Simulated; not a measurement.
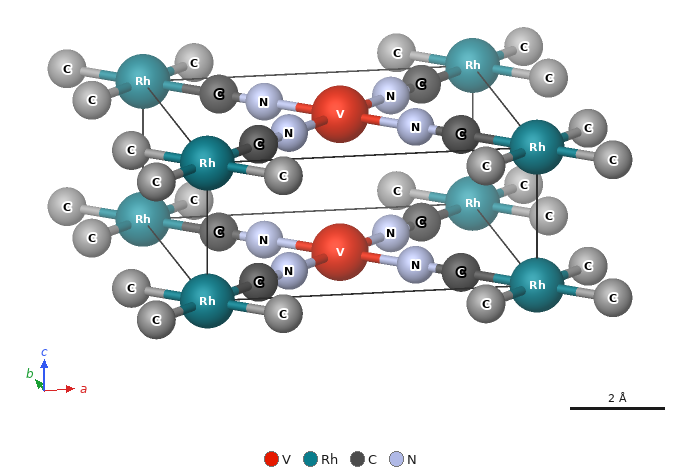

Figure 1. The input geometry (ball-and-stick view of the cell of the calculation, seen slightly off an axis; neighbours outside the cell are drawn fainter). An atom can appear more than once, as a periodic image. Near neighbours in the periodic cell (some may lie outside the picture): V has 4 N at 1.96 Å; Rh has 4 C at 1.97 Å; C has 1 N at 1.18 Å and 1 Rh at 1.97 Å; N has 1 C at 1.18 Å and 1 V at 1.96 Å.

## Run report: VRhC₄N₄, band-structure calculation

The run: band-structure calculation of VRhC₄N₄ (P4/mmm, 10 atoms in the cell). Method and program: DFT PBE, scalar-relativistic, plane waves, PAW, spin-polarised.

The structure was made by a generator, so it may or may not be a known phase. Figures and captions count atoms from 1; the log counts them from 0 in places.

**What the program printed**
```
Warning: checkpoint.read: spin seed differs: saved 2229d361d52c…, current 2b9ba2553d67…; the loaded state replaces the seed-built initial guess (but the starting_ns of a DFT+U solve that opens without the state's occupation matrices), so the run may converge into the producing seed's basin, or, where the symmetry group that follows from this deck's starting moments and starting_ns does not hold the saved magnetisation, lose that magnetisation at its first build. Where atoms have moved since the state was saved, this difference can also decide whether moments are moved with them. A self-consistent run of this deck without the state starts from its starting moments and, under a DFT+U term, its starting_ns
scf.n_extra_bands = 25 over 33 filled bands (N_el = 66.0): the run solves 58 bands
Engine: dft, x86_64-unknown-linux-gnu
Pseudopotentials: kind: paw
Pseudopotential: V, paw, valence charge 13, recommended cutoff 420 eV (normal), V.paw
Pseudopotential: Rh, paw, valence charge 17, recommended cutoff 420 eV (normal), Rh.paw
Pseudopotential: C, paw, valence charge 4, recommended cutoff 420 eV (normal), C.paw
Pseudopotential: N, paw, valence charge 5, recommended cutoff 420 eV (normal), N.paw
Functional definition: PBE
  parameter kappa = 0.804
  parameter beta = 0.06672455060314922
  exchange = pbe_x(kappa = kappa, mu = beta*pi^2/3)
  correlation = pbe_c(beta = beta)
Crystal: 10 atoms, lattice volume = 159.364 Å³
Basis set: ecut = 420 eV, 3083 PW (Γ), exchange–correlation on 100×100×48 points (8 copies of the dense FFT grid, shifted against one another)
Bands: 58, of which v1, the nominal top of the filled ones, is band 33 counted from 1 (32 counted from 0)
Symmetry: 16 space group operations
Space group: P4/mmm (ITA 123), of the structure as read, at distance tolerance 5.4e-5 Å
Magnetic group: BNS 123.339 (UNI 999), of the structure as read, at distance tolerance 5.4e-5 Å
k-points: 70 of 432
Non-local potential: V, projectors of the file, l = 0: 3, l = 1: 2, l = 2: 3, l = 3: 1
Non-local potential: Rh, projectors of the file, l = 0: 3, l = 1: 2, l = 2: 2, l = 3: 1
Non-local potential: C, projectors of the file, l = 0: 2, l = 1: 2, l = 2: 1
Non-local potential: N, projectors of the file, l = 0: 2, l = 1: 2, l = 2: 1
PAW form: soft (Blöchl's): semilocal exchange-correlation on the pseudo side does not see the compensation charge
PAW one-centre angular grid: V, 590 points (default); XC on 64 Gauss nodes
PAW one-centre angular grid: Rh, 590 points (default); XC on 64 Gauss nodes
PAW one-centre angular grid: C, 110 points (default); XC on 64 Gauss nodes
PAW one-centre angular grid: N, 110 points (default); XC on 64 Gauss nodes
Initial density: read from a saved state, or passed on in memory by an earlier SCF of this step, an earlier step, the calling program or the single point that the run made first
Stability of the state it starts from, as read at its close in the collinear treatment: not read negative (Ritz values of 1 − χ₀K, real part plus size of imaginary part, from 1.0 to 1.1, by its mixing steps under the symmetry group of the SCF that read it); its run was given moments
Starting moments: Σ|m| = 0.99 μB on 1 of 10 sites; this step starts from the density that it was given
Initial wavefunctions: pseudopotential atomic-orbital guess
Functional: x = pbe(κ = 0.804, μ = 0.2195149727645171), c = pbe(β = 0.06672455060314922)
iter 1 solved again at ethr=4.48e-8 eV; its pass at ethr=3.10e-3 eV (dr2=2.96e-5 eV) is discarded
SCF iter   1: F=—  HF=-11852.836523 eV  |F-HF|=—  |Δ(HF+E_count)|=         —  Δρ=3.10e-7 (↑3.10e-7 ↓2.70e-7)  dr2=3.18e-10  dr2_m=4.41e-12  M=1.310 μB ∫|m|=1.686 μB  β_m=0.30  ethr=4.48e-8  ⟨swp⟩=4.2  Hψ=57773  notcnv=0
eigensolver tolerance schedule: the retry pair's looser diagonalisation over-reported the residual by 92873.23 of it (diagonalisation noise at an unbounded share of the residual, at the tolerance the schedule requests for it); recorded, not acted on — ethr = c·dr2/N_el stays at c = 1.0e-1
preconditioner: auto → none  [metal: Δε(μ)=0.011 eV  Ē_g=13.690 eV  σ=0.100 eV  W_gap=0.06  n_scr=30 (ndim 8)  ℏωp=20.8 eV  f_vac=0.210  D(μ)=5.27/eV (n_scr^D=38)]
SCF iter   2: F=-11852.836524 eV  HF=-11852.836524 eV  |F-HF|=8.82e-10  |Δ(HF+E_count)|=   1.16e-6  Δρ=2.89e-7 (↑2.89e-7 ↓2.03e-7)  dr2=9.36e-10  dr2_m=6.34e-12  M=1.310 μB ∫|m|=1.686 μB  ethr=1.00e-12  ⟨swp⟩=14.7  Hψ=50806  notcnv=0
SCF 1 converged in 2 iterations: F = -11852.836524 eV  dr2 = 9.36e-10
  greatest PAW one-centre occupation: 1.000 electrons in one spin orbital (limit 2), on the Rh atom at site 1 (counted from 0), in its partial waves of l = 0
NSCF: frozen V_eff on 129 k-points
NSCF: frozen V_eff on 120 k-points
SCF converged after 2 iterations
Magnetization: 1.3096 μB (33.6548 up, 32.3452 down)
Absolute magnetization: 1.6863 μB (∫|ρ↑−ρ↓|, with the PAW one-centre terms)
Spin contamination: 0.0604 ħ² per cell (⟨S²⟩ above its minimum at these occupations)
Per-site moments (μB) at R_I (Å): [(0.9030101192510092, 0.8079787603319631), (-0.02298041915261025, 0.8114938006307444), (0.01418248940542721, 0.48579506296868064), (0.014182489405427226, 0.48579506296868064), (0.014182489405427226, 0.48579506296868075), (0.014182489405427188, 0.4857950629686805), (-0.017151822506700682, 0.48579506296868064), (-0.01715182250670071, 0.48579506296868064), (-0.01715182250670065, 0.48579506296868075), (-0.017151822506700675, 0.4857950629686805)]
Free energy (F): -11852.836524 eV
Harris-Foulkes:  -11852.836524 eV  (|F-HF|=8.82e-10)
Internal energy: -11852.810193 eV  (E = F + TS)
E sigma→0 (E₀):  -11852.823359 eV
Entropy (-TS):   -0.026331 eV (-2.633 meV/atom)
Fermi energy:    3.637782 eV
--- Per-component energies (eV) ---
  E_band       = -881.218605
  E_kinetic    = 1762.209344
  E_local      = -7476.212894  (includes V_loc(G=0)·N_el)
  E_nonlocal   = 604.827691
  E_hartree    = 2881.372996
  E_xc         = -770.584926
  E_vxc        = -967.373101  (∫ρ·V_xc dr)
  E_paw        = -5603.212146  (= ΣΔE_a)
  E_vpaw       = -567.416769  (= ΣTr[D̂ρ^β])
  E_aug_tail   = 0.001609  (compensation charges beyond the density's cutoff)
  E_ewald      = -3251.211866
  E_smearing   = -0.026331  (= −TS)
  E_closure    = -0.000000  (closes the sum)
  Σ components = -11852.836524   (vs F -11852.836524, Δ=0.00e0)
--- Forces (eV/Å), atoms counted from 1 ---
  atom   1  V     -0.00000000    -0.00000000    -0.00000000
  atom   2  Rh    -0.00000000     0.00000000     0.00000000
  atom   3  C      0.00042823    -0.00042823    -0.00000000
  atom   4  C     -0.00042823     0.00042823     0.00000000
  atom   5  C      0.00042823     0.00042823     0.00000000
  atom   6  C     -0.00042823    -0.00042823     0.00000000
  atom   7  N     -0.00041122     0.00041122     0.00000000
  atom   8  N      0.00041122    -0.00041122    -0.00000000
  atom   9  N     -0.00041122    -0.00041122     0.00000000
  atom  10  N      0.00041122     0.00041122    -0.00000000
  max |Σ_I F_I| component: 4.51e-17 eV/Å
--- Stress (GPa, compression-positive) ---
       -0.003003      -0.000000      -0.000000
       -0.000000      -0.003003       0.000000
       -0.000000       0.000000      -0.020786
  P = ⅓ Tr σ = -0.0089 GPa (-0.089 kbar)
--- Band table (eV; the first three rows and the last of 140) ---
  k-point 0 ↑: bands = ["-75.0370", "-61.6822", "-43.1145", "-43.1145", "-42.4981", "-35.6016", "-35.6016", "-35.2649", "-14.3746", "-14.1545", "-14.1545", "-14.1062", "-5.5924", "-4.5232", "-3.5394", "-3.5394", "-3.2370", "-2.7665", "-2.0224", "-0.5566", "-0.5566", "-0.0300", "-0.0300", "0.3297", "0.3297", "0.5896", "0.7003", "0.8204", "0.8678", "1.0428", "2.0955", "2.3592", "2.3592", "3.8084", "4.2282", "4.2282", "6.7051", "7.7787", "7.7787", "8.3437", "8.3801", "8.4038", "9.3365", "9.6531", "10.0792", "10.2690", "10.2690", "11.7083", "11.7384", "13.0668", "13.0668", "14.2280", "14.8661", "14.8661", "16.2007", "16.4414", "17.0524", "17.0524"]
  k-point 1 ↑: bands = ["-75.0366", "-61.6815", "-43.1140", "-43.1140", "-42.5041", "-35.6009", "-35.6009", "-35.2725", "-14.3544", "-14.1362", "-14.1362", "-14.0889", "-5.5537", "-4.5028", "-3.5064", "-3.5064", "-3.2152", "-2.7572", "-1.9924", "-0.5929", "-0.5929", "-0.0426", "-0.0426", "0.2943", "0.2943", "0.4196", "0.6062", "0.8374", "0.8993", "1.0936", "2.2636", "2.2734", "2.2734", "3.8185", "4.1680", "4.1680", "6.7138", "7.8118", "7.8118", "8.1482", "8.3803", "8.4061", "9.4701", "9.5284", "10.0911", "10.0911", "10.0926", "11.7132", "11.7427", "13.2364", "13.2364", "14.0355", "15.0355", "15.0355", "16.4314", "16.6883", "17.1752", "17.1752"]
  k-point 2 ↑: bands = ["-75.0355", "-61.6796", "-43.1126", "-43.1126", "-42.5205", "-35.5989", "-35.5989", "-35.2934", "-14.2984", "-14.0854", "-14.0854", "-14.0408", "-5.4460", "-4.4461", "-3.4126", "-3.4126", "-3.1528", "-2.7307", "-1.9090", "-0.7479", "-0.7479", "-0.0750", "-0.0750", "-0.0724", "0.2634", "0.2634", "0.5258", "0.6517", "0.8843", "1.5199", "2.0421", "2.0421", "2.6999", "3.8466", "4.0063", "4.0063", "6.7385", "7.5115", "7.9045", "7.9045", "8.4441", "8.4815", "9.2199", "9.6720", "9.6720", "9.8502", "10.1285", "11.6385", "11.7082", "13.5700", "13.6746", "13.6746", "15.3623", "15.3623", "16.9653", "17.3834", "17.5049", "17.5049"]
  k-point 69 ↓: bands = ["-75.0535", "-60.4951", "-43.1291", "-43.1291", "-42.6140", "-34.4654", "-34.4654", "-34.1500", "-14.0053", "-13.8977", "-13.8728", "-13.8728", "-4.5839", "-4.5123", "-2.8449", "-2.8449", "-2.7898", "-2.4128", "-1.6835", "-1.6835", "-1.3454", "-1.2317", "-0.8680", "-0.5583", "-0.5360", "-0.5360", "0.9579", "0.9579", "1.1744", "1.1744", "2.2147", "4.3610", "4.3610", "4.6502", "4.8596", "5.0302", "5.8283", "6.2619", "7.9474", "8.3276", "8.3276", "8.4257", "8.6779", "8.6779", "9.2424", "9.9600", "10.9022", "11.9739", "12.3775", "12.3775", "13.7251", "14.1393", "14.3427", "14.3427", "16.7819", "17.8260", "17.9734", "18.1732"]
--- Löwdin populations: 10 sites ---
  site symbol       q [e]    m [muB]
     0      V     11.9835     1.3027
     1     Rh     16.4507    -0.0443
     2      C      4.0000     0.0570
     3      C      4.0000     0.0570
     4      C      4.0000     0.0570
     5      C      4.0000     0.0570
     6      N      5.2736    -0.0448
     7      N      5.2736    -0.0448
     8      N      5.2736    -0.0448
     9      N      5.2736    -0.0448
  spilling = 0.007143 (of n_electrons = 66.000000)
--- Bader charges: 10 sites ---
  site symbol  charge [e]  shift [e]    m [muB]
     0      V      1.6117     0.0017     1.1927
     1     Rh      0.6726     0.0022    -0.0448
     2      C      0.8317     0.0054     0.0432
     3      C      0.8317     0.0054     0.0432
     4      C      0.8317     0.0054     0.0432
     5      C      0.8317     0.0054     0.0432
     6      N     -1.4028     0.0056    -0.0028
     7      N     -1.4028     0.0056    -0.0028
     8      N     -1.4028     0.0056    -0.0028
     9      N     -1.4028     0.0056    -0.0028
  estimated error of the sums over rays = 4.1e-4 e
```

**File bader_charges.tsv**
```
# site	symbol	x_ang	y_ang	z_ang	partial_charge_e	electrons	volume_ang3	relative_density_drop	shared_charge_e	partial_wave_shift_e	spin_moment_mub
# quadrature_error_electrons = 4.1e-4
0	V	3.6088	3.6088	0.0000	1.61166	21.38834	11.95	-	1.61166	0.00170	1.19273
1	Rh	0.0000	0.0000	0.0000	0.67262	44.32738	16.45	-	0.67262	0.00215	-0.04481
2	C	1.3911	5.8266	0.0000	0.83173	5.16827	10.98	-	0.83173	0.00545	0.04321
3	C	5.8266	1.3911	0.0000	0.83173	5.16827	10.98	-	0.83173	0.00545	0.04321
4	C	1.3911	1.3911	0.0000	0.83168	5.16832	10.98	-	0.83168	0.00545	0.04321
5	C	5.8266	5.8266	0.0000	0.83173	5.16827	10.98	-	0.83173	0.00545	0.04321
6	N	2.2238	4.9939	0.0000	-1.40279	8.40279	17.91	-	-1.40279	0.00556	-0.00279
7	N	4.9939	2.2238	0.0000	-1.40279	8.40279	17.91	-	-1.40279	0.00556	-0.00279
8	N	2.2238	2.2238	0.0000	-1.40276	8.40276	17.91	-	-1.40276	0.00556	-0.00279
9	N	4.9939	4.9939	0.0000	-1.40279	8.40279	17.91	-	-1.40279	0.00556	-0.00279
```

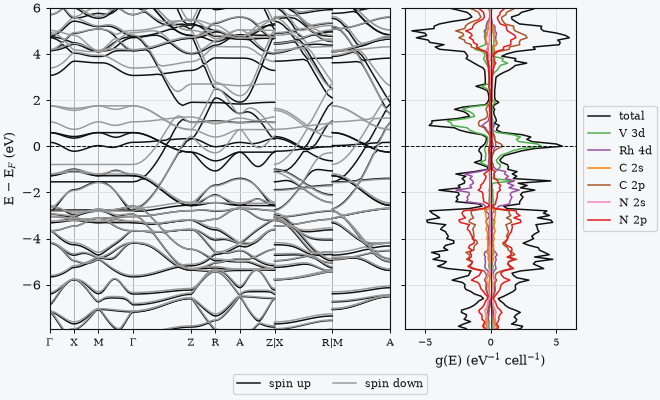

Figure 2. Band structure along Γ–X–M–Γ–Z–R–A–Z|X–R|M–A and density of states (projected on Löwdin-orthogonalised atomic shells), with energies from the Fermi level. Bands cross the Fermi level: a metal at this level of theory.

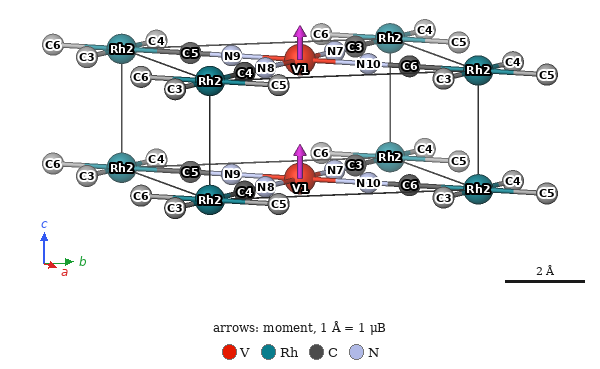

Figure 3. Magnetic moments of the sites as pink arrows (ball-and-stick view of the cell of the calculation, seen slightly off an axis; neighbours outside the cell are drawn fainter; atoms are numbered from 1 in the order of the input); small moments hardly show. The run is collinear, so the axis drawn is arbitrary. Site moments: V1 (0.90 μB). They are counted near the atoms and needn't add up to the moment of the cell.

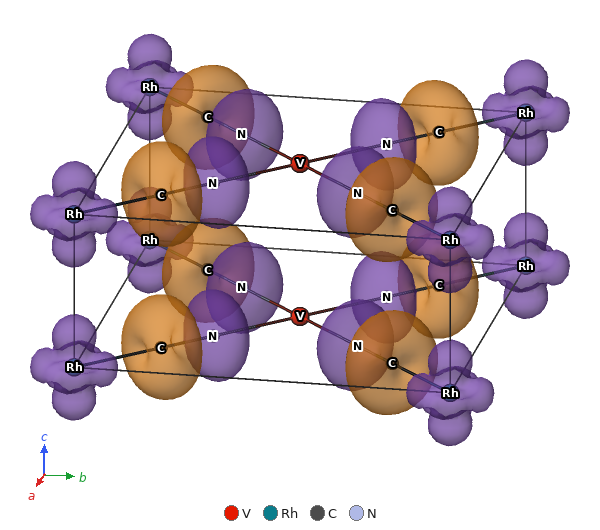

Figure 4. Isosurfaces of the spin density (up minus down) at +0.006 (orange) and −0.006 e/Å³ (purple), seen at an oblique angle. Sticks mark near contacts. The outline is the cell set on symmetry axes. The cell of the calculation (10 atoms) carries 1.3 μB net. In a PAW calculation such maps are meaningful between the atoms, not at the nuclei.

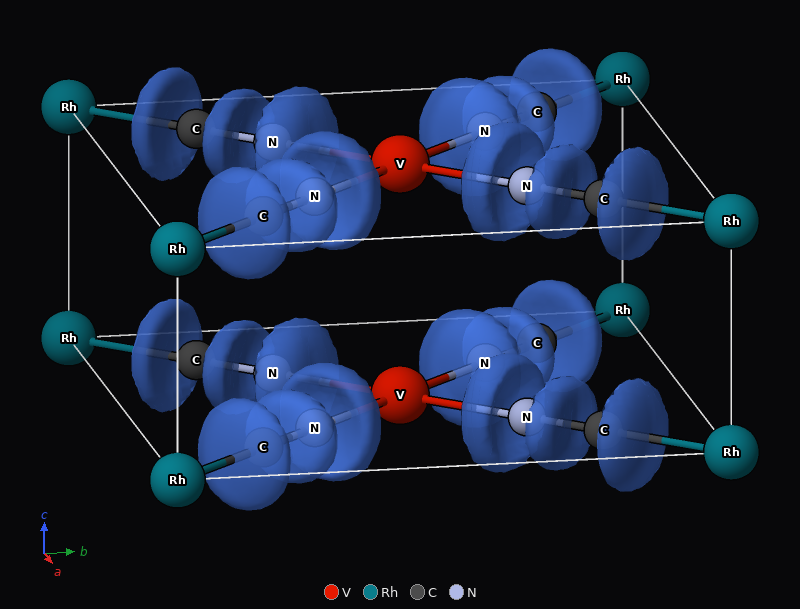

Figure 5. Isosurface of the ELF at 0.8 (blue), seen slightly off an axis. Only the valence region is drawn (cores and ρ < 0.01 e/Å³ removed). Sticks mark near contacts. The outline is the cell set on symmetry axes. Values along the shortest contacts: C–N (1.18 Å): the ELF peaks at about 0.85 between the atoms (inside overlapping PAW spheres, so only a guide) (a multiple bond by its length, whose ELF region spreads away from the axis). V–N (1.96 Å): the ELF is about 0.25 at the midpoint; a polar contact without a shared pair, in a metal.

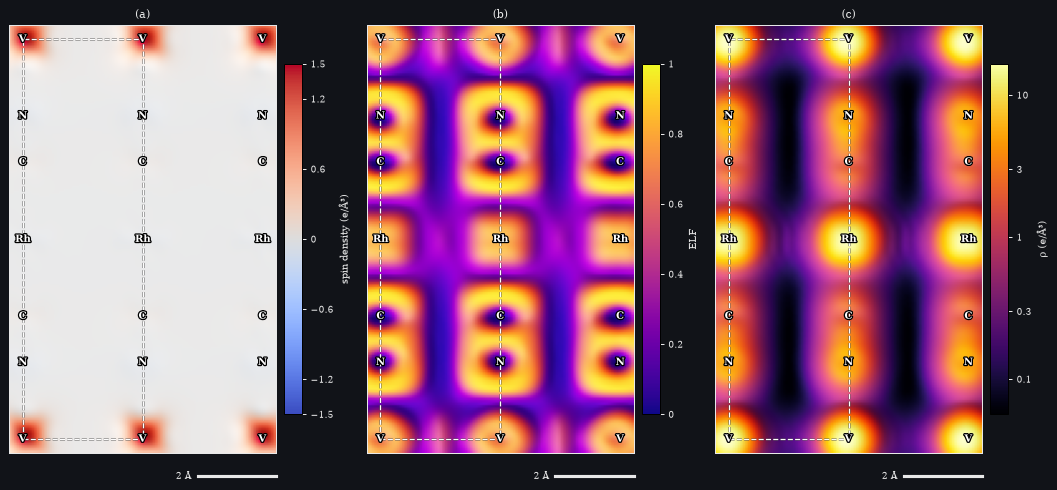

Figure 6. (a) spin density (up minus down); (b) electron localisation function; (c) valence charge density (pseudo) on the (110) plane of the conventional cell. Atoms in the plane: V, Rh, C and N. C–N (1.18 Å): ρ is about 3.4 e/Å³ halfway; the ELF peaks at about 0.85 between the atoms (inside overlapping PAW spheres, so only a guide) (a multiple bond by its length, whose ELF region spreads away from the axis). V–N (1.96 Å): ρ is about 0.72 e/Å³ halfway; the ELF is about 0.25 at the midpoint; no shared pair; the contact is polar. Rh–C (1.97 Å): the density is about 0.97 e/Å³ at the midpoint; the ELF is about 0.25 at the midpoint. Away from the nuclei the density in this plane falls to 0.06 e/Å³ at its lowest. The strong features right at V and Rh lie inside the PAW spheres (semicore, d or f shells) and say nothing about bonding. The cell of the calculation (10 atoms) carries 1.3 μB net.

This output came from the following input.

**The input**
```yaml
crystal:
  lattice:
    - [7.2176921847, 0.0, 0.0]
    - [0.0, 7.2176921847, 0.0]
    - [0.0, 0.0, 3.0591018203]
  atoms:
    - { symbol: V, position: [0.5, 0.5, 0.0], spin: 0.99 }
    - { symbol: Rh, position: [0.0, 0.0, 0.0] }
    - { symbol: C, position: [0.1927293688, 0.8072706312, 0.0] }
    - { symbol: C, position: [0.8072706312, 0.1927293688, 0.0] }
    - { symbol: C, position: [0.1927293688, 0.1927293688, 0.0] }
    - { symbol: C, position: [0.8072706312, 0.8072706312, 0.0] }
    - { symbol: "N", position: [0.3081054515, 0.6918945485, 0.0] }
    - { symbol: "N", position: [0.6918945485, 0.3081054515, 0.0] }
    - { symbol: "N", position: [0.3081054515, 0.3081054515, 0.0] }
    - { symbol: "N", position: [0.6918945485, 0.6918945485, 0.0] }
basis:
  ecutwfc: 420
kpoints:
  mp_grid: { grid: [6, 6, 12] }
  band_path:
    path:
      - [[0.0, 0.0, 0.0], [0.0, 0.5, 0.0], [0.5, 0.5, 0.0], [0.0, 0.0, 0.0], [0.0, 0.0, 0.5], [0.0, 0.5, 0.5], [0.5, 0.5, 0.5], [0.0, 0.0, 0.5]]
      - [[0.0, 0.5, 0.0], [0.0, 0.5, 0.5]]
      - [[0.5, 0.5, 0.0], [0.5, 0.5, 0.5]]
    npoints: 14
hamiltonian:
  xc: pbe
scf:
  occupations: { method: gaussian, width: 0.1 }
  n_extra_bands: 25
output:
  forces: true
  stress: true
  eigenvalues: true
  populations: true
  dos: { projected: true, de: 0.02, nscf_kmesh: { grid: [8, 8, 15] } }
  bader: true
  write_density: true
  write_potential: true
  elf: true
  volumetric_format: npy
magnetization:
  spin_polarized: true
checkpoint:
  read: start.run
  write: ck
  compress: false
  write_wavefunctions: false
  write_every: 100000
```

Launch command:
```bash
dft run input.yaml --threads 1 --pin off --max-ram 2560MiB --backend cpu --events-out ev --progress --plain --runs-dir out
```

**Results in brief**

```tsv
quantity	value
outcome	converged
space group (tolerance 0.01 Å)	P4/mmm (123)
electrons treated	66
free energy	−11852.8365 eV
Fermi energy	3.638 eV
gap on the k-point mesh	none (metallic)
net moment of the cell	1.31 μB
integrated absolute moment	1.69 μB
pressure	−0.01 GPa
largest force (length of the vector)	0.001 eV/Å
hardware	1 thread of Intel Xeon (Sapphire Rapids), 16 GiB of memory available, shared host
wall time	5 min
peak memory	1.3 GiB
```

**Remarks**

The program warns: the state was not tested for a lower one.
